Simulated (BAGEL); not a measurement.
# C2H4N2Si (SMILES C=N[SiH2]C#N) at PBE0/cc-pVDZ (density fitting with qzvpp-jkfit)

What is the energy change on altering one bond length of C2H4N2Si at PBE0/cc-pVDZ (density fitting with qzvpp-jkfit)? 

Program for the calculation: BAGEL 1.2.2.

1 further run of the same task is left out (set aside as unsound or not needed).

### 1 Starting point

C2H4N2Si: 9 atoms, total charge 0, spin state singlet. As SMILES, `C=N[SiH2]C#N`. The coordinates come from a GFN2-xTB relaxation. This is one conformer, not always the lowest.

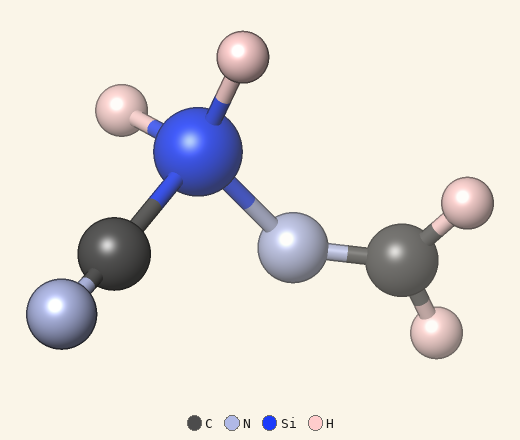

Viewed from a chosen angle; carbon dark grey, nitrogen light blue, silicon blue, hydrogen pink.

### 2 The energy at PBE0/cc-pVDZ (density fitting with qzvpp-jkfit)

input.json reads:

```json
{ "bagel": [

{
  "title": "molecule",
  "basis": "cc-pvdz.json",
  "df_basis": "qzvpp-jkfit",
  "angstrom": true,
  "geometry": [
    { "atom": "C", "xyz": [       1.347660,       0.824080,       0.994470 ] },
    { "atom": "N", "xyz": [       0.669680,       0.554920,      -0.015800 ] },
    { "atom": "Si", "xyz": [      -0.938530,       0.053400,      -0.349030 ] },
    { "atom": "C", "xyz": [      -0.643660,      -1.575130,      -1.217140 ] },
    { "atom": "N", "xyz": [      -0.496650,      -2.579230,      -1.746650 ] },
    { "atom": "H", "xyz": [       0.982050,       0.783810,       2.024350 ] },
    { "atom": "H", "xyz": [       2.384800,       1.127050,       0.872380 ] },
    { "atom": "H", "xyz": [      -1.877610,      -0.228690,       0.743450 ] },
    { "atom": "H", "xyz": [      -1.427720,       1.039790,      -1.306010 ] }
  ]
},

{
  "title": "ks",
  "xc_func": "pbe0"
},

{
  "title": "print",
  "file": "orbitals.molden",
  "orbitals": true
}

]}
```

The basis set cc-pVDZ is read from a file made from the Basis Set Exchange's data (not shown).

Started as:

```sh
$ BAGEL_NUM_THREADS=1 BAGEL input.json > input.out
```

The log of the run:

```text
* using 1 threads per process

  ===============================================================
  ===============================================================

  *** Geometry ***

  { "atom" : "C", "xyz" : [      2.546708,      1.557286,      1.879276 ] },
  { "atom" : "N", "xyz" : [      1.265512,      1.048647,     -0.029858 ] },
  { "atom" : "Si", "xyz" : [     -1.773565,      0.100911,     -0.659571 ] },
  { "atom" : "C", "xyz" : [     -1.216341,     -2.976564,     -2.300061 ] },
  { "atom" : "N", "xyz" : [     -0.938532,     -4.874038,     -3.300690 ] },
  { "atom" : "H", "xyz" : [      1.855806,      1.481186,      3.825467 ] },
  { "atom" : "H", "xyz" : [      4.506619,      2.129816,      1.648559 ] },
  { "atom" : "H", "xyz" : [     -3.548169,     -0.432161,      1.404917 ] },
  { "atom" : "H", "xyz" : [     -2.698000,      1.964918,     -2.468001 ] },

  Number of auxiliary basis functions:      504

  Since a DF basis is specified, we compute 2- and 3-index integrals:
    o Being stored without compression. Storage requirement is 0.036 GB

  Number of basis functions:       94
  Number of electrons      :       44

    * METHOD: MOLECULE                             0.16

  *** Kohn-Sham DFT ***

    * Removing 16112 points whose weight is below 1.00e-10
    * Grid points: 118042

  === Nuclear Repulsion ===
   185.8532080438

       - DIIS with orbital gradients will be used.

  === KS iteration (pbe0 / cc-pvdz.json) ===
      0       -444.77154563          0.10161297           0.26
      1       -435.95986788          0.15680709           0.25
      2       -435.68150040          0.12868114           0.25
      3       -455.20099168          0.13357180           0.25
      4       -464.20812181          0.08819859           0.25
      5       -452.90822942          0.13206827           0.25
      6       -470.47617258          0.06705865           0.25
      7       -475.79616024          0.04337232           0.25
      8       -471.28613005          0.08641332           0.25
      9       -477.15678371          0.01153193           0.25
     10       -477.11860688          0.01416526           0.25
     11       -477.23944424          0.00128461           0.25
     12       -477.23984595          0.00106230           0.25
     13       -477.24047949          0.00024773           0.25
     14       -477.24051913          0.00005127           0.25
     15       -477.24052079          0.00000631           0.25
     16       -477.24052080          0.00000386           0.24
     17       -477.24052081          0.00000047           0.25
     18       -477.24052081          0.00000022           0.25
     19       -477.24052081          0.00000003           0.24
     20       -477.24052081          0.00000002           0.24
     21       -477.24052081          0.00000000           0.24
    * SCF iteration converged.

    * Permanent dipole moment:
           (   -0.001249,    -1.276717,    -1.212118) a.u.

    * METHOD: KS                                   6.03

    * METHOD: PRINT                                0.01

  ===============================================================
```

Run time: 6.6 s. Hardware: 1 thread of AMD EPYC 9R45 (Zen 5), shared host; peak memory 0.51 GiB.

### 3 The distorted shape, same level

calc.json reads:

```json
{ "bagel": [

{
  "title": "molecule",
  "basis": "cc-pvdz.json",
  "df_basis": "qzvpp-jkfit",
  "angstrom": true,
  "geometry": [
    { "atom": "C", "xyz": [       2.151806,       1.074853,       1.161094 ] },
    { "atom": "N", "xyz": [       1.473826,       0.805693,       0.150824 ] },
    { "atom": "Si", "xyz": [      -0.938530,       0.053400,      -0.349030 ] },
    { "atom": "C", "xyz": [      -0.643660,      -1.575130,      -1.217140 ] },
    { "atom": "N", "xyz": [      -0.496650,      -2.579230,      -1.746650 ] },
    { "atom": "H", "xyz": [       1.786196,       1.034583,       2.190974 ] },
    { "atom": "H", "xyz": [       3.188946,       1.377823,       1.039004 ] },
    { "atom": "H", "xyz": [      -1.877610,      -0.228690,       0.743450 ] },
    { "atom": "H", "xyz": [      -1.427720,       1.039790,      -1.306010 ] }
  ]
},

{
  "title": "ks",
  "xc_func": "pbe0",
  "charge": 0
},

{
  "title": "print",
  "file": "orbitals.molden",
  "orbitals": true
}

]}
```

The basis set cc-pVDZ is read from a file made from the Basis Set Exchange's data (not shown).

Started as:

```sh
$ BAGEL_NUM_THREADS=1 BAGEL calc.json > calc.out
```

The log of the run:

```text
* using 1 threads per process

  ===============================================================
  ===============================================================

  *** Geometry ***

  { "atom" : "C", "xyz" : [      4.066324,      2.031178,      2.194150 ] },
  { "atom" : "N", "xyz" : [      2.785127,      1.522539,      0.285016 ] },
  { "atom" : "Si", "xyz" : [     -1.773565,      0.100911,     -0.659571 ] },
  { "atom" : "C", "xyz" : [     -1.216341,     -2.976564,     -2.300061 ] },
  { "atom" : "N", "xyz" : [     -0.938532,     -4.874038,     -3.300690 ] },
  { "atom" : "H", "xyz" : [      3.375421,      1.955079,      4.140341 ] },
  { "atom" : "H", "xyz" : [      6.026235,      2.603708,      1.963433 ] },
  { "atom" : "H", "xyz" : [     -3.548169,     -0.432161,      1.404917 ] },
  { "atom" : "H", "xyz" : [     -2.698000,      1.964918,     -2.468001 ] },

  Number of auxiliary basis functions:      504

  Since a DF basis is specified, we compute 2- and 3-index integrals:
    o Being stored without compression. Storage requirement is 0.036 GB

  Number of basis functions:       94
  Number of electrons      :       44

    * METHOD: MOLECULE                             0.15

  *** Kohn-Sham DFT ***

    * Removing 14951 points whose weight is below 1.00e-10
    * Grid points: 119203

  === Nuclear Repulsion ===
   166.0263606591

       - DIIS with orbital gradients will be used.

  === KS iteration (pbe0 / cc-pvdz.json) ===
      0       -444.72999384          0.08769434           0.25
      1       -401.70762678          0.14306018           0.24
      2       -413.49317357          0.14126164           0.24
      3       -431.42388480          0.13176504           0.24
      4       -447.08818611          0.12345921           0.24
      5       -472.68581469          0.05856968           0.24
      6       -462.36812852          0.09067171           0.25
      7       -471.41809834          0.07364413           0.24
      8       -476.38204988          0.03220624           0.24
      9       -473.22617593          0.06774149           0.24
     10       -477.00915535          0.01233491           0.23
     11       -477.01424961          0.01268839           0.23
     12       -477.14272693          0.00266612           0.23
     13       -477.14731583          0.00121305           0.23
     14       -477.14860582          0.00030965           0.23
     15       -477.14870298          0.00009739           0.23
     16       -477.14870399          0.00009281           0.23
     17       -477.14871047          0.00002198           0.23
     18       -477.14871082          0.00000949           0.23
     19       -477.14871082          0.00001040           0.23
     20       -477.14871089          0.00000149           0.23
     21       -477.14871089          0.00000052           0.23
     22       -477.14871089          0.00000023           0.23
     23       -477.14871089          0.00000028           0.23
     24       -477.14871089          0.00000006           0.23
     25       -477.14871089          0.00000002           0.23
     26       -477.14871089          0.00000001           0.23
    * SCF iteration converged.

    * Permanent dipole moment:
           (    0.254051,    -1.155169,    -1.058673) a.u.

    * METHOD: KS                                   6.92

    * METHOD: PRINT                                0.01

  ===============================================================
```

Run time: 7.5 s. Hardware: 1 thread of AMD EPYC 9R45 (Zen 5), shared host; peak memory 0.52 GiB.

### 4 Outcome

At PBE0/cc-pVDZ (density fitting with qzvpp-jkfit):

```
                                                          quantity          value
                                         first shape: total energy  -477.24052 Eh
                                        first shape: dipole moment         4.47 D
                                          first shape: HOMO energy       -7.43 eV
                                          first shape: LUMO energy       -1.29 eV
                                        first shape: HOMO–LUMO gap        6.14 eV
                                     distorted shape: total energy  -477.14871 Eh
                                    distorted shape: dipole moment         4.03 D
                                      distorted shape: HOMO energy       -6.40 eV
                                      distorted shape: LUMO energy       -2.73 eV
                                    distorted shape: HOMO–LUMO gap        3.68 eV
energy change with the N2–Si3 bond stretched from 1.717 to 2.576 Å       2.498 eV
```

With the N2–Si3 bond stretched from 1.717 to 2.576 Å the energy rises by 2.50 eV (241 kJ/mol). The first shape isn't relaxed at this level, so the change isn't measured from a minimum. A restricted reference can't describe the breaking bond well at this length.
